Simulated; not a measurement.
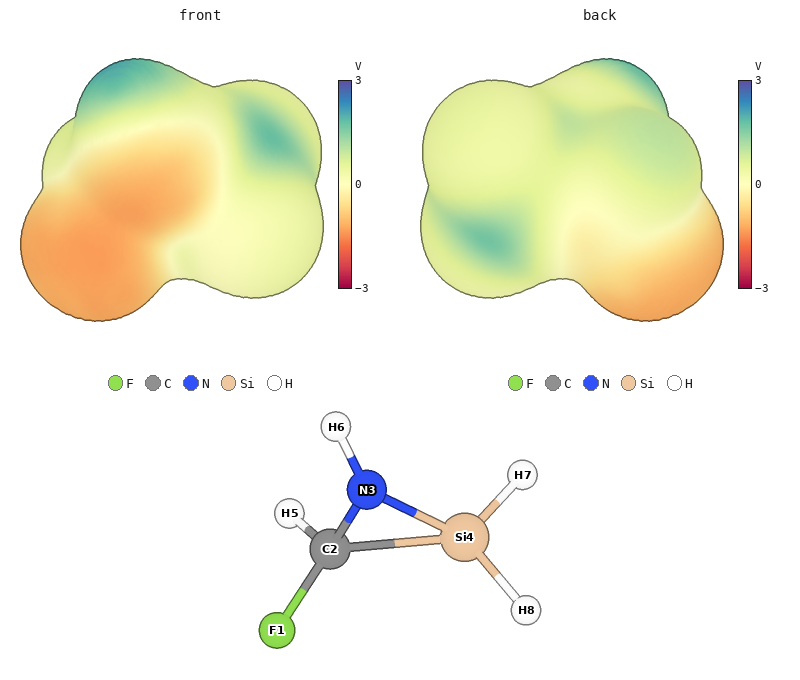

CH₄FNSi. The molecular electrostatic potential painted on the density surface at 0.002 e/bohr³, seen from the front and from behind; red is negative and blue positive. The bare structure is drawn below in the same view.

Geometry: PBE0-D4/def2-TZVP.

Computed with RKS PBE0-D4/def2-TZVPP.

```yaml
atoms:
  - { symbol: F, position_ang: [-2.0430, -0.1002, -0.0042] }
  - { symbol: C, position_ang: [-0.7720, 0.4336, -0.0642] }
  - { symbol: N, position_ang: [0.1110, -0.0077, 0.9591] }
  - { symbol: Si, position_ang: [0.7260, -0.5428, -0.5386] }
  - { symbol: H, position_ang: [-0.8675, 1.5055, -0.2413] }
  - { symbol: H, position_ang: [0.3373, 0.5184, 1.7862] }
  - { symbol: H, position_ang: [1.8907, 0.1343, -1.1592] }
  - { symbol: H, position_ang: [0.7099, -1.9984, -0.7936] }
```

Q: Where is the surface potential most negative and most positive?

A: The most negative region (about −1.3 V) lies over F1 and N3, the most positive (about +2.0 V) over H6.

Cost: the PBE0-D4/def2-TZVPP single point behind this (8 atoms in its input) took 3.7 s (wall time) on 2 threads of Arm Neoverse V1. Command: `dft run in.yaml --threads 2 --pin off --events-out ev --progress --plain --max-ram 4352MiB`. The host was shared, so the time is rough. The program was a development build.
